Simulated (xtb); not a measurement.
**Molecular dynamics, with input and output: TaHClO₂F (part 1 of 2)**

System: TaHClO₂F, multiplicity 3, SMILES [O]=[Ta]([OH])([F])[Cl].
Method: GFN1-xTB, ALPB solvent benzaldehyde (xtb 6.7.1 later snapshot).

The dynamics carries a metadynamics bias. The geometry comes from this level: PBE0-D4/def2-TZVP.

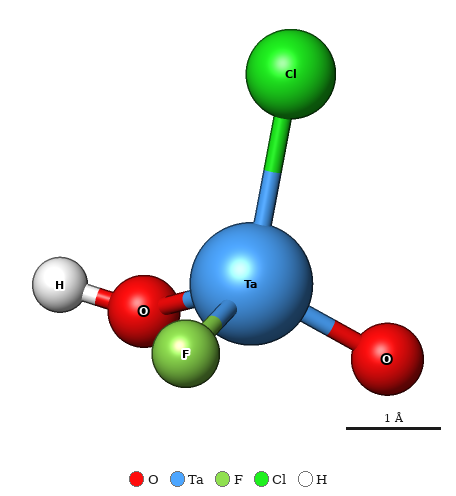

Fig. 1: The input geometry (ball-and-stick view, seen at a tilt). Sticks mark near contacts. Bond lengths as drawn: Cl–Ta 2.30 Å, F–Ta 1.87 Å, H–O 0.96 Å and O–Ta 1.71 to 1.89 Å.

### Input file (input.xyz)
```
6
start
O     -1.83330    -0.38160     0.66910
Ta    -0.39850     0.00620    -0.17390
O      1.01490    -0.52930     0.96070
F     -0.37280    -0.94780    -1.78510
Cl    -0.33500     2.27130    -0.57540
H      1.96690    -0.48290     0.85830
```

### File .CHRG
```
0
```

### File .UHF
```
2
```

### File input.inp
```
$md
   temp=700
   time=0.1
   step=1
   dump=5
   hmass=1
   shake=0
   sccacc=0.5
$metadyn
   kpush=0.03
   alp=0.6
$wall
   potential=logfermi
   sphere: 8.6, all
$end
```

Run as:
```bash
xtb input.xyz --metadyn 50 --alpb benzaldehyde -I input.inp --gfn 1 -P 1 > input.out 2> xtb.err
```

### Output
```
* xtb version 6.7.1
   ID    Z sym.   atoms
    1    8 O      1, 3
    2   73 Ta     2
    3    9 F      4
    4   17 Cl     5
    5    1 H      6
spherical wallpotential with radius    4.5509244 Å

           -------------------------------------------------
          |                Calculation Setup                |
           -------------------------------------------------

          program call               : xtb input.xyz --metadyn 50 --alpb benzaldehyde -I input.inp --gfn 1 -P 1
          coordinate file            : input.xyz
          omp threads                :                     1

           -------------------------------------------------
          |                 G F N 1 - x T B                 |
           -------------------------------------------------

      * Hamiltonian:
        H0-scaling (s, p, d)           1.850000    2.250000    2.000000
        zeta-weighting                 0.000000
      * Dispersion:
        s8                             2.400000
        a1                             0.630000
        a2                             5.000000
        s9                             0.000000
      * Repulsion:
        kExp                           1.500000
        rExp                           1.000000
      * Coulomb:
        alpha                          2.000000
        third order                    atomic
        anisotropic                    false
      * Halogen bond correction:
        rad-scale                      1.300000
        damping                        0.440000

      * Solvation model:               ALPB
        Solvent                        benzaldehyde
        Parameter file                 internal GFN1-xTB/ALPB
        Dielectric constant                1.8220E+01
        Reference state                gsolv [1 M gas/solution]
        Free energy shift                  6.6479E-03 Eh       4.1716E+00 kcal/mol
        Temperature                        7.0000E+02 K
        Density                            1.0400E+00 kg/L
        Solvent mass                       1.0612E+02 g/mol
        Interaction kernel             P16
        Born radius scaling (c1)           1.8347E+00
        Born radii integrator          GBOBC
        Born offset                        0.0000E+00 a0       0.0000E+00 AA
        H-bond correction              true
        Ion screening                  false
        Surface tension                    1.0000E-05 Eh       1.5569E+01 dyn/cm
        Grid points                               230 per atom

          ...................................................
          :                      SETUP                      :
          :.................................................:
          :  # basis functions                  34          :
          :  # atomic orbitals                  32          :
          :  # shells                           14          :
          :  # electrons                        32          :
          :  # halogen bonds                     2          :
          :  max. iterations                   250          :
          :  Hamiltonian                  GFN1-xTB          :
          :  restarted?                      false          :
          :  GBSA solvation                   true          :
          :  PC potential                    false          :
          :  electronic temp.          300.0000000     K    :
          :  accuracy                    1.0000000          :
          :  -> integral cutoff          0.2500000E+02      :
          :  -> integral neglect         0.1000000E-07      :
          :  -> SCF convergence          0.1000000E-05 Eh   :
          :  -> wf. convergence          0.2000000E-04 e    :
          :  Broyden damping             0.4000000          :
          :  net charge                          0          :
          :  unpaired electrons                  2          :
          ...................................................

 iter      E             dE          RMSdq      gap      omega  full diag
   1    -21.2850591 -0.212851E+02  0.761E+00    0.22       0.0  T
   2    -21.1827892  0.102270E+00  0.597E+00    0.26       1.0  T
   3    -21.2109166 -0.281274E-01  0.466E+00    0.24       1.0  T
   4    -21.3292897 -0.118373E+00  0.310E+00    0.24       1.0  T
   5    -21.3492009 -0.199112E-01  0.956E-01    0.24       1.0  T
   6    -21.3507032 -0.150231E-02  0.936E-01    0.24       1.0  T
   7    -21.3541117 -0.340847E-02  0.451E-01    0.24       1.0  T
   8    -21.3519018  0.220989E-02  0.641E-01    0.24       1.0  T
   9    -21.3545740 -0.267223E-02  0.378E-01    0.24       1.0  T
  10    -21.3550237 -0.449685E-03  0.243E-01    0.23       1.0  T
  11    -21.3553572 -0.333466E-03  0.166E-01    0.24       1.0  T
  12    -21.3556080 -0.250837E-03  0.204E-02    0.24       2.0  T
  13    -21.3556112 -0.315680E-05  0.110E-02    0.24       3.7  T
  14    -21.3556121 -0.932421E-06  0.433E-03    0.24       9.4  T
  15    -21.3556123 -0.151006E-06  0.122E-03    0.24      33.5  T
  16    -21.3556123 -0.125082E-07  0.430E-04    0.24      95.0  T
  17    -21.3556123 -0.996025E-09  0.180E-04    0.24     226.3  T
  18    -21.3556123 -0.150973E-09  0.264E-05    0.24    1548.8  T

   *** convergence criteria satisfied after 18 iterations ***

         #    Occupation            Energy/Eh            Energy/eV
      -------------------------------------------------------------
         1        2.0000           -0.9585973             -26.0848
       ...           ...                  ...                  ...
        11        2.0000           -0.5042684             -13.7218
        12        2.0000           -0.5010673             -13.6347
        13        1.9825           -0.4943899             -13.4530
        14        1.9579           -0.4935323             -13.4297
        15        1.7941           -0.4918463             -13.3838
        16        1.2656           -0.4895979             -13.3226
        17        0.9896           -0.2864881              -7.7957 (HOMO)
        18        0.0104           -0.2778245              -7.5600 (LUMO)
        19                         -0.2240582              -6.0969
        20                         -0.2043105              -5.5596
        21                         -0.1925973              -5.2408
        22                         -0.1197786              -3.2593
       ...                                ...                  ...
        32                          0.6132822              16.6883
      -------------------------------------------------------------
                  HL-Gap            0.0086636 Eh            0.2357 eV
             Fermi-level           -0.3863602 Eh          -10.5134 eV

 transition dipole moment (au) for excitation:          16          17
     X       Y       Z
   0.2465   0.2664   0.0213  total (au/Debye):    0.364   0.924
 dE (eV)             :    5.527
 oscillator strength :  0.25320E-01

 SCC (total)                   0 d,  0 h,  0 min,  0.007 sec
 SCC setup                      ...        0 min,  0.000 sec (  1.885%)
 Dispersion                     ...        0 min,  0.000 sec (  0.207%)
 classical contributions        ...        0 min,  0.000 sec (  0.100%)
 integral evaluation            ...        0 min,  0.001 sec ( 14.911%)
 iterations                     ...        0 min,  0.003 sec ( 38.418%)
 molecular gradient             ...        0 min,  0.001 sec ( 21.064%)
 printout                       ...        0 min,  0.002 sec ( 23.278%)

         :::::::::::::::::::::::::::::::::::::::::::::::::::::
         ::                     SUMMARY                     ::
         :::::::::::::::::::::::::::::::::::::::::::::::::::::
         :: total energy             -21.289966851879 Eh    ::
         :: w/o Gsasa/hb/shift       -21.281852698891 Eh    ::
         :: gradient norm              0.091702463239 Eh/a0 ::
         :: HOMO-LUMO gap              0.235749664777 eV    ::
         ::.................................................::
         :: SCC energy               -21.355612271803 Eh    ::
         :: -> electrostatic           0.160385341791 Eh    ::
         :: -> Gsolv                  -0.017138697047 Eh    ::
         ::    -> Gelec               -0.009024544060 Eh    ::
         ::    -> Gsasa               -0.012822931914 Eh    ::
         ::    -> Ghb                 -0.001939166772 Eh    ::
         ::    -> Gshift               0.006647945698 Eh    ::
         :: repulsion energy           0.067450473234 Eh    ::
         :: dispersion energy         -0.001805053310 Eh    ::
         :: halogen bond corr.         0.000000000000 Eh    ::
         :: add. restraining           0.000000000000 Eh    ::
         :: total charge               0.000000000000 e     ::
         :::::::::::::::::::::::::::::::::::::::::::::::::::::

           -------------------------------------------------
          |                Property Printout                |
           -------------------------------------------------

    * Orbital Energies and Occupations
```

Run time: the xtb run behind this (6 atoms in its input) took 0.39 s on one thread of Arm Neoverse V2. The host was shared with other jobs, which can slow a run.
